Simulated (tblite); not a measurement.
Geometry relaxation, with input and output: C₇H₁₁BO₂ (part 1 of 3)

C₇H₁₁BO₂, computed with GFN2-xTB geometry optimisation, gas phase (tblite 0.8.0).

It belongs to a series of runs on one base structure; here: H on C replaced by cBu.

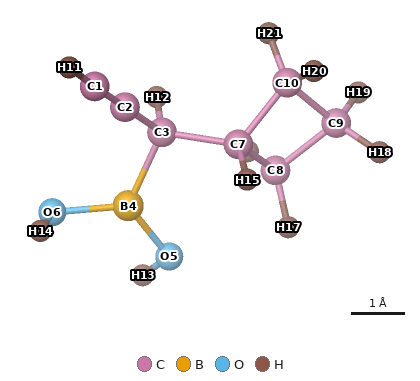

Fig. 1: The input geometry (ball-and-stick view, seen at a tilt; atoms are numbered from 1 in the order of the input). Bond lengths as drawn: B–C 1.59 Å, B–O 1.44 to 1.45 Å, C–C 1.22 to 1.51 Å, C–H 1.05 to 1.13 Å and H–O 0.98 to 1.01 Å.

### Key numbers

| quantity | value |
| --- | --- |
| outcome | converged |
| total energy | −815.4595 eV |
| hardware | 1 CPU thread, shared host |
| wall time | 1.9 s |
| peak memory | 0.18 GiB |

### Input
```
{"job": {"kind": "relax", "xc": "GFN2-xTB", "basis": "xTB"}, "charge": 0, "multiplicity": 1}
C      2.609900    -1.901100     0.720800
C      1.807500    -1.101100     0.269800
C      0.836200    -0.149700    -0.246700
B      1.413700     1.303300     0.018100
O      0.513600     2.421400     0.140100
O      2.843200     1.484600    -0.166100
C     -0.456300    -0.288900     0.512100
C     -1.443000     0.710600    -0.046300
C     -2.500800    -0.354500     0.047700
C     -1.400100    -1.380500     0.131300
H      3.289800    -2.609500     1.099800
H      0.671900    -0.249000    -1.323900
H      0.814300     3.173800    -0.404200
H      3.324600     1.320800     0.710600
H     -0.344200    -0.214800     1.632300
H     -1.201900     0.944800    -1.110500
H     -1.632500     1.611700     0.569200
H     -3.122700    -0.255200     0.980000
H     -3.161300    -0.431300    -0.853400
H     -1.640500    -2.126700     0.912500
H     -1.230400    -1.891600    -0.829600
```

The first line tells a small driver script what to run in tblite; the rest is the geometry in Å.

Run as:
```bash
OMP_NUM_THREADS=1 python <driver script> task.json out
```

### Log
```
step      E/eV     max force
  0    -813.85849    2.742
  1    -814.21848    6.716
  2    -814.22416    5.340
  3    -814.56506    1.261
  4    -814.63277    0.832
  5    -814.74514    1.759
  6    -814.84967    1.413
  7    -814.92246    0.839
  8    -815.02276    1.051
  9    -815.10200    1.338
 10    -815.16228    0.872
 11    -815.20253    0.998
 12    -815.23782    0.909
 13    -815.27824    0.748
 14    -815.31195    0.398
 15    -815.32662    0.310
 16    -815.33951    0.341
 17    -815.34776    0.296
 18    -815.35617    0.219
 19    -815.36279    0.352
 20    -815.36845    0.233
 21    -815.37498    0.219
 22    -815.38218    0.187
 23    -815.38729    0.172
 24    -815.39175    0.151
 25    -815.39594    0.182
 26    -815.40059    0.176
 27    -815.40526    0.181
 28    -815.40983    0.171
 29    -815.41439    0.154
 30    -815.41869    0.168
 31    -815.42187    0.116
 32    -815.42384    0.107
 33    -815.42540    0.099
 34    -815.42722    0.130
 35    -815.42927    0.106
 36    -815.43119    0.092
 37    -815.43279    0.076
 38    -815.43427    0.106
 39    -815.43574    0.111
 40    -815.43702    0.089
 41    -815.43795    0.060
 42    -815.43858    0.048
 43    -815.43906    0.056
 44    -815.43952    0.058
 45    -815.43995    0.060
 46    -815.44033    0.048
 47    -815.44061    0.037
 48    -815.44081    0.032
 49    -815.44098    0.034
 50    -815.44117    0.039
 51    -815.44138    0.044
 52    -815.44155    0.029
 53    -815.44167    0.030
 54    -815.44180    0.029
 55    -815.44198    0.047
 56    -815.44224    0.059
 57    -815.44254    0.047
 58    -815.44281    0.043
 59    -815.44306    0.046
 60    -815.44335    0.049
 61    -815.44372    0.060
 62    -815.44412    0.050
 63    -815.44447    0.042
 64    -815.44477    0.052
 65    -815.44517    0.054
 66    -815.44577    0.069
 67    -815.44670    0.083
 68    -815.44785    0.086
 69    -815.44898    0.072
 70    -815.44987    0.084
 71    -815.45060    0.087
 72    -815.45122    0.067
 73    -815.45167    0.063
 74    -815.45208    0.046
 75    -815.45238    0.037
 76    -815.45258    0.029
 77    -815.45272    0.022
 78    -815.45286    0.032
 79    -815.45297    0.040
 80    -815.45308    0.030
 81    -815.45321    0.027
 82    -815.45336    0.021
 83    -815.45354    0.032
 84    -815.45374    0.035
 85    -815.45395    0.030
 86    -815.45421    0.030
 87    -815.45454    0.051
 88    -815.45492    0.064
 89    -815.45524    0.073
 90    -815.45549    0.034
 91    -815.45563    0.021
 92    -815.45570    0.023
 93    -815.45575    0.023
 94    -815.45580    0.014
 95    -815.45585    0.015
 96    -815.45590    0.019
 97    -815.45596    0.025
 98    -815.45602    0.021
 99    -815.45608    0.014
100    -815.45613    0.013
101    -815.45616    0.013
102    -815.45621    0.016
103    -815.45628    0.021
104    -815.45638    0.023
105    -815.45650    0.025
106    -815.45659    0.029
107    -815.45663    0.046
108    -815.45668    0.018
109    -815.45673    0.021
110    -815.45686    0.033
111    -815.45697    0.020
112    -815.45710    0.036
113    -815.45720    0.029
114    -815.45731    0.019
115    -815.45739    0.020
116    -815.45748    0.021
117    -815.45758    0.022
118    -815.45769    0.021
119    -815.45780    0.019
120    -815.45790    0.019
121    -815.45797    0.016
122    -815.45803    0.014
123    -815.45808    0.013
124    -815.45812    0.013
125    -815.45814    0.013
126    -815.45817    0.011
127    -815.45821    0.013
128    -815.45824    0.013
129    -815.45827    0.012
130    -815.45829    0.012
131    -815.45833    0.015
132    -815.45839    0.021
133    -815.45849    0.023
134    -815.45859    0.022
135    -815.45870    0.025
136    -815.45882    0.031
137    -815.45898    0.024
138    -815.45916    0.028
139    -815.45931    0.020
140    -815.45940    0.022
141    -815.45945    0.013
142    -815.45949    0.010
143    -815.45951    0.006
```

### Trajectory as extended XYZ (Å, eV, eV/Å), 23 of the 144 frames kept, from step=0 to step=143
```
21
Properties=species:S:1:pos:R:3:forces:R:3 step=0 energy=-813.85849
C     2.6099   -1.9011    0.7208   -1.4860   1.4310  -0.8370
C     1.8075   -1.1011    0.2698    1.5330  -1.9310   0.3830
C     0.8362   -0.1497   -0.2467    1.0520  -0.2380   1.3470
B     1.4137    1.3033    0.0181    0.6640   2.3020  -0.7870
O     0.5136    2.4214    0.1401    2.1940  -1.2170  -1.1070
O     2.8432    1.4846   -0.1661   -0.9140   0.0630   2.4510
C    -0.4563   -0.2889    0.5121    0.5450   0.5820   0.6310
C    -1.4430    0.7106   -0.0463   -0.7080   1.4490   0.0930
C    -2.5008   -0.3545    0.0477   -2.1760   0.1670  -0.6640
C    -1.4001   -1.3805    0.1313   -1.2290  -2.1430   0.5200
H     3.2898   -2.6095    1.0998   -0.0970   0.1480  -0.0220
H     0.6719   -0.2490   -1.3239    0.0880  -0.2800   0.1200
H     0.8143    3.1738   -0.4042   -0.0320  -0.4010   0.8940
H     3.3246    1.3208    0.7106   -0.9520   0.2620  -2.0800
H    -0.3442   -0.2148    1.6323    0.1590  -0.0150  -1.1170
H    -1.2019    0.9448   -1.1105   -0.2670   0.1630   0.9470
H    -1.6325    1.6117    0.5692    0.1820  -0.3060  -0.6950
H    -3.1227   -0.2552    0.9800    0.5060  -0.2500  -0.9450
H    -3.1613   -0.4313   -0.8534    0.1830   0.0270   0.8570
H    -1.6405   -2.1267    0.9125    0.5490  -0.0470  -0.4350
H    -1.2304   -1.8916   -0.8296    0.2080   0.2340   0.4460
21
Properties=species:S:1:pos:R:3:forces:R:3 step=6 energy=-814.84967
C     2.6104   -1.9082    0.7205    0.9210  -0.9210   0.5490
C     1.8222   -1.1626    0.2402   -0.8920   0.7850  -0.1410
C     0.8764   -0.1492   -0.1728    0.1510  -0.4610   0.0820
B     1.4747    1.3232   -0.0489    0.1840   0.7840   0.0970
O     0.6106    2.3499   -0.0034   -0.4420   0.3230  -0.6900
O     2.8068    1.6361   -0.0806    0.2190   0.1870   0.3590
C    -0.4837   -0.2790    0.4982    0.1820   0.1490   0.3970
C    -1.5066    0.7250   -0.0277    0.0730   0.2460  -0.1360
C    -2.5674   -0.3630    0.0170   -0.2990  -0.0700   0.1110
C    -1.4624   -1.4124    0.1566    0.2320  -0.3250  -0.0380
H     3.2939   -2.6099    1.1005   -0.0170   0.0050  -0.0820
H     0.7145   -0.2812   -1.2345   -0.0310  -0.0950  -0.6160
H     0.8625    3.2303   -0.3053    0.2730  -0.3110   0.4340
H     3.3295    1.2797    0.6335    0.1640  -0.3480  -0.3710
H    -0.3261   -0.2045    1.5685   -0.1210   0.0520   0.3200
H    -1.2406    0.9958   -1.0411   -0.1070   0.0990  -0.2710
H    -1.6422    1.6482    0.5298   -0.1980  -0.1570   0.1240
H    -3.1434   -0.2830    0.9295   -0.3020  -0.0780   0.1000
H    -3.2331   -0.4358   -0.8429    0.0280  -0.0610   0.0780
H    -1.5948   -2.1969    0.9142    0.0070   0.2830  -0.1940
H    -1.2100   -1.8857   -0.7876   -0.0250  -0.0870  -0.1140
21
Properties=species:S:1:pos:R:3:forces:R:3 step=13 energy=-815.27824
C     2.6294   -1.9426    0.7369    0.3180  -0.2820   0.1710
C     1.8177   -1.1661    0.3253   -0.3040   0.6250  -0.2760
C     0.9084   -0.1375   -0.1793   -0.1050  -0.2960   0.2000
B     1.4920    1.3854   -0.0824    0.0110  -0.1520  -0.0160
O     0.6001    2.3747   -0.2769    0.1760   0.3450   0.0550
O     2.7837    1.7704    0.1073   -0.0010  -0.2490   0.3990
C    -0.4767   -0.2425    0.5075   -0.0110  -0.0020  -0.0020
C    -1.5420    0.7305   -0.0293    0.0060   0.1310   0.0510
C    -2.5892   -0.3821    0.0348   -0.0700  -0.0740  -0.0600
C    -1.4438   -1.4001    0.1501    0.1070  -0.1860   0.0730
H     3.3255   -2.6531    1.0955   -0.2470   0.1740  -0.0930
H     0.7463   -0.3260   -1.2545    0.0680  -0.0500   0.1700
H     0.9771    3.2522   -0.1504   -0.0730  -0.1480  -0.1520
H     3.4125    1.1418    0.4686   -0.1480  -0.0470  -0.2890
H    -0.3606   -0.1722    1.6020    0.0230   0.0600  -0.3570
H    -1.3120    1.0325   -1.0510   -0.0840  -0.0490   0.0810
H    -1.7252    1.6249    0.5563   -0.0480   0.0430   0.0690
H    -3.2225   -0.3308    0.9229    0.2080  -0.0360   0.0310
H    -3.2551   -0.4712   -0.8223    0.1070  -0.0640  -0.0980
H    -1.5719   -2.1836    0.8993    0.0760   0.0990   0.0160
H    -1.2026   -1.8877   -0.7967   -0.0060   0.1590   0.0270
21
Properties=species:S:1:pos:R:3:forces:R:3 step=20 energy=-815.36845
C     2.6130   -1.9114    0.7362    0.1370  -0.1180   0.0780
C     1.8230   -1.1076    0.3341   -0.1920   0.1270  -0.0330
C     0.8921   -0.1198   -0.1831    0.0160  -0.1240   0.0140
B     1.4771    1.3927   -0.0650    0.0010  -0.0390  -0.0540
O     0.6302    2.4082   -0.3210    0.0100   0.0060   0.0860
O     2.7541    1.7284    0.2548   -0.0140  -0.0560  -0.0710
C    -0.4871   -0.2275    0.4973    0.0920   0.0830  -0.0040
C    -1.5666    0.7387   -0.0231    0.0530   0.0110  -0.0020
C    -2.5877   -0.4027    0.0300    0.0410  -0.0130   0.0390
C    -1.4285   -1.4031    0.1521    0.1480   0.0330   0.0140
H     3.2868   -2.6393    1.0832   -0.0420   0.0620   0.0020
H     0.7610   -0.3677   -1.2447   -0.0650   0.1280  -0.0400
H     1.0196    3.2692   -0.1748    0.0470   0.1290  -0.0630
H     3.3990    1.0329    0.3686   -0.0770  -0.1290   0.0830
H    -0.3528   -0.1380    1.5800   -0.0280   0.0010  -0.0770
H    -1.3554    1.0532   -1.0430   -0.0150   0.0180   0.0430
H    -1.7575    1.6231    0.5816   -0.0510  -0.0740  -0.0210
H    -3.1884   -0.3645    0.9369   -0.0940  -0.0370  -0.0850
H    -3.2279   -0.5087   -0.8457   -0.0250  -0.0240   0.1280
H    -1.5275   -2.1767    0.9154    0.0230   0.0450  -0.1190
H    -1.1854   -1.8625   -0.8060    0.0350  -0.0290   0.0840
21
Properties=species:S:1:pos:R:3:forces:R:3 step=26 energy=-815.40059
C     2.6046   -1.8818    0.7411    0.0160  -0.0440   0.0160
C     1.7999   -1.0984    0.3262   -0.0410   0.0670  -0.0970
C     0.8822   -0.1074   -0.1978    0.0380   0.1670  -0.0400
B     1.4744    1.4056   -0.0608    0.0330  -0.1070   0.0310
O     0.6390    2.4392   -0.2801    0.1310  -0.0380  -0.0960
O     2.7665    1.6718    0.2671   -0.0270  -0.0340  -0.1200
C    -0.4805   -0.2102    0.4905   -0.0140   0.0790   0.0210
C    -1.5725    0.7435   -0.0210   -0.0850  -0.0270   0.0080
C    -2.5731   -0.4190    0.0345   -0.0740   0.0120  -0.0230
C    -1.3966   -1.3981    0.1528   -0.0510  -0.0260  -0.0080
H     3.2641   -2.6153    1.0941    0.0430  -0.0110   0.0510
H     0.7364   -0.3334   -1.2632    0.0110   0.0580   0.0090
H     1.0507    3.3024   -0.2335    0.0360   0.0260   0.0790
H     3.3415    0.9141    0.3805   -0.0580  -0.0060   0.0620
H    -0.3413   -0.1146    1.5673   -0.0040   0.0060   0.0740
H    -1.3710    1.0790   -1.0369   -0.0350  -0.0340   0.0500
H    -1.7842    1.6152    0.5943   -0.0150  -0.0560  -0.0050
H    -3.1956   -0.3938    0.9268    0.0500  -0.0180   0.0520
H    -3.2254   -0.5386   -0.8267    0.0160  -0.0260  -0.0890
H    -1.4833   -2.1775    0.9052    0.0080  -0.0130   0.0700
H    -1.1446   -1.8658   -0.7967    0.0210   0.0240  -0.0450
21
Properties=species:S:1:pos:R:3:forces:R:3 step=32 energy=-815.42384
C     2.5854   -1.8622    0.7427   -0.0560   0.0660  -0.0320
C     1.7897   -1.0825    0.2982   -0.0180  -0.0120   0.0010
C     0.8713   -0.0776   -0.2077   -0.0240   0.0280  -0.0160
B     1.4910    1.4120   -0.0700    0.0420   0.0340  -0.0630
O     0.6991    2.4689   -0.3237   -0.0150   0.0200   0.0130
O     2.7931    1.6138    0.2519    0.0370  -0.0130   0.0270
C    -0.4867   -0.1860    0.4942   -0.0150  -0.0500  -0.0040
C    -1.6061    0.7383   -0.0109    0.0230   0.0120   0.0050
C    -2.5800   -0.4470    0.0327    0.0440   0.0070   0.0060
C    -1.3765   -1.3951    0.1553   -0.0370  -0.0220   0.0150
H     3.2503   -2.5838    1.1179   -0.0350   0.0420  -0.0200
H     0.7199   -0.2702   -1.2780   -0.0340  -0.0480   0.0120
H     1.1106    3.3282   -0.2249    0.0680  -0.0310   0.0010
H     3.2803    0.8028    0.4063    0.0860   0.0390   0.0500
H    -0.3411   -0.0871    1.5723    0.0000  -0.0090  -0.0070
H    -1.4106    1.0881   -1.0204   -0.0210   0.0190  -0.0240
H    -1.8371    1.5938    0.6167   -0.0410   0.0240   0.0080
H    -3.1947   -0.4357    0.9319   -0.0080  -0.0470  -0.0530
H    -3.2198   -0.5796   -0.8391    0.0270  -0.0130   0.0500
H    -1.4424   -2.1710    0.9140   -0.0070  -0.0410   0.0090
H    -1.1046   -1.8513   -0.7957   -0.0160  -0.0030   0.0220
21
Properties=species:S:1:pos:R:3:forces:R:3 step=39 energy=-815.43574
C     2.5605   -1.8303    0.7352   -0.0070   0.0150  -0.0070
C     1.7623   -1.0634    0.2756    0.0480  -0.0550   0.0220
C     0.8533   -0.0532   -0.2273   -0.0360  -0.0980   0.0010
B     1.5179    1.4146   -0.0943   -0.0100   0.0330   0.0430
O     0.7544    2.4929   -0.3453    0.0110   0.0260   0.0040
O     2.8182    1.5838    0.2561    0.0120   0.0110   0.0290
C    -0.4940   -0.1713    0.4950   -0.0200  -0.0720   0.0050
C    -1.6304    0.7370   -0.0017   -0.0010  -0.0310   0.0130
C    -2.5798   -0.4686    0.0356   -0.0090  -0.0360  -0.0090
C    -1.3651   -1.4011    0.1644   -0.0250   0.0410  -0.0160
H     3.2247   -2.5452    1.1207   -0.0060  -0.0050  -0.0090
H     0.6824   -0.2611   -1.2902   -0.0250   0.0160  -0.0410
H     1.1920    3.3350   -0.2174    0.0490   0.0060  -0.0270
H     3.2940    0.7724    0.4466    0.0000   0.0450  -0.0090
H    -0.3397   -0.0774    1.5721    0.0190   0.0330  -0.0140
H    -1.4444    1.0999   -1.0097   -0.0160  -0.0040   0.0090
H    -1.8839    1.5842    0.6302   -0.0020  -0.0120   0.0160
H    -3.2070   -0.4802    0.9250   -0.0080   0.0100  -0.0080
H    -3.2073   -0.6129   -0.8413   -0.0120  -0.0120  -0.0040
H    -1.4261   -2.1834    0.9224    0.0340   0.0940  -0.0490
H    -1.0908   -1.8545   -0.7881    0.0040  -0.0060   0.0510
21
Properties=species:S:1:pos:R:3:forces:R:3 step=46 energy=-815.44033
C     2.5537   -1.8188    0.7330   -0.0120  -0.0090  -0.0170
C     1.7509   -1.0653    0.2591    0.0180   0.0060   0.0100
C     0.8434   -0.0490   -0.2387    0.0040  -0.0170   0.0060
B     1.5237    1.4162   -0.0926    0.0040   0.0090   0.0050
O     0.7888    2.5129   -0.3549   -0.0090  -0.0130   0.0000
O     2.8212    1.5750    0.2746   -0.0050   0.0140   0.0090
C    -0.4995   -0.1669    0.4927    0.0010   0.0160  -0.0080
C    -1.6470    0.7321    0.0040   -0.0220  -0.0030  -0.0100
C    -2.5862   -0.4820    0.0323    0.0060  -0.0460   0.0140
C    -1.3631   -1.4001    0.1664    0.0430   0.0010   0.0150
H     3.2158   -2.5343    1.1221   -0.0110   0.0050  -0.0160
H     0.6606   -0.2487   -1.3020    0.0170   0.0240  -0.0080
H     1.2572    3.3394   -0.2286    0.0110  -0.0130  -0.0180
H     3.2989    0.7650    0.4610   -0.0040  -0.0020   0.0090
H    -0.3325   -0.0625    1.5670   -0.0110  -0.0080  -0.0080
H    -1.4708    1.1058   -1.0010    0.0070   0.0200  -0.0110
H    -1.9094    1.5686    0.6460    0.0000   0.0070   0.0100
H    -3.2185   -0.5025    0.9171   -0.0160   0.0120   0.0190
H    -3.2097   -0.6356   -0.8461    0.0140   0.0120  -0.0170
H    -1.4073   -2.1725    0.9311   -0.0250  -0.0020   0.0100
H    -1.0793   -1.8598   -0.7789   -0.0090  -0.0120   0.0050
21
Properties=species:S:1:pos:R:3:forces:R:3 step=52 energy=-815.44155
C     2.5488   -1.8218    0.7251    0.0080  -0.0080  -0.0030
C     1.7503   -1.0629    0.2533   -0.0160   0.0040  -0.0040
C     0.8427   -0.0454   -0.2406    0.0060   0.0120   0.0000
B     1.5250    1.4176   -0.0884   -0.0020  -0.0030   0.0040
O     0.7947    2.5154   -0.3572    0.0150   0.0060  -0.0150
O     2.8211    1.5769    0.2841   -0.0070  -0.0110   0.0020
C    -0.5007   -0.1652    0.4897    0.0090   0.0140   0.0060
C    -1.6530    0.7300    0.0038    0.0150   0.0110   0.0080
C    -2.5865   -0.4892    0.0333   -0.0030   0.0270  -0.0110
C    -1.3604   -1.4022    0.1713   -0.0010  -0.0020   0.0010
H     3.2121   -2.5342    1.1162   -0.0010  -0.0140  -0.0150
H     0.6638   -0.2335   -1.3069    0.0010  -0.0030   0.0070
H     1.2794    3.3341   -0.2429   -0.0190   0.0200  -0.0060
H     3.2967    0.7657    0.4714    0.0010   0.0040   0.0140
H    -0.3342   -0.0589    1.5635    0.0030   0.0010   0.0080
H    -1.4798    1.1130   -0.9991   -0.0030  -0.0110   0.0070
H    -1.9169    1.5620    0.6517    0.0010   0.0010   0.0010
H    -3.2236   -0.5066    0.9155   -0.0010  -0.0050  -0.0100
H    -3.2029   -0.6410   -0.8500   -0.0100  -0.0150  -0.0080
H    -1.4078   -2.1694    0.9409    0.0020  -0.0070   0.0140
H    -1.0778   -1.8674   -0.7712    0.0000  -0.0200  -0.0010
21
Properties=species:S:1:pos:R:3:forces:R:3 step=58 energy=-815.44281
C     2.5440   -1.8290    0.7091   -0.0030   0.0040  -0.0020
C     1.7463   -1.0619    0.2492    0.0120  -0.0020  -0.0080
C     0.8431   -0.0383   -0.2394   -0.0090   0.0060   0.0010
B     1.5287    1.4228   -0.0837    0.0090   0.0080  -0.0170
O     0.8087    2.5215   -0.3763   -0.0140  -0.0030  -0.0010
O     2.8211    1.5780    0.3018    0.0070   0.0100   0.0100
C    -0.5005   -0.1617    0.4905   -0.0120  -0.0110   0.0020
C    -1.6563    0.7308    0.0073   -0.0120  -0.0210  -0.0140
C    -2.5858   -0.4926    0.0293    0.0010  -0.0140   0.0070
C    -1.3583   -1.4040    0.1788   -0.0140   0.0000   0.0030
H     3.2054   -2.5466    1.0937    0.0000  -0.0170  -0.0130
H     0.6690   -0.2181   -1.3078   -0.0250  -0.0160   0.0080
H     1.2885    3.3434   -0.2630   -0.0030  -0.0030  -0.0030
H     3.2951    0.7676    0.4955   -0.0100  -0.0040   0.0190
H    -0.3333   -0.0541    1.5644    0.0070   0.0000  -0.0010
H    -1.4879    1.1180   -0.9943    0.0190   0.0040  -0.0010
H    -1.9240    1.5594    0.6595    0.0030  -0.0260  -0.0140
H    -3.2310   -0.5123    0.9056   -0.0010  -0.0040  -0.0020
H    -3.1960   -0.6537   -0.8580    0.0220   0.0220   0.0070
H    -1.4087   -2.1635    0.9571    0.0040   0.0270   0.0140
H    -1.0770   -1.8886   -0.7553    0.0180   0.0390   0.0050
```

Hardware used: one thread of Arm Neoverse N1. The machine was shared with other jobs.
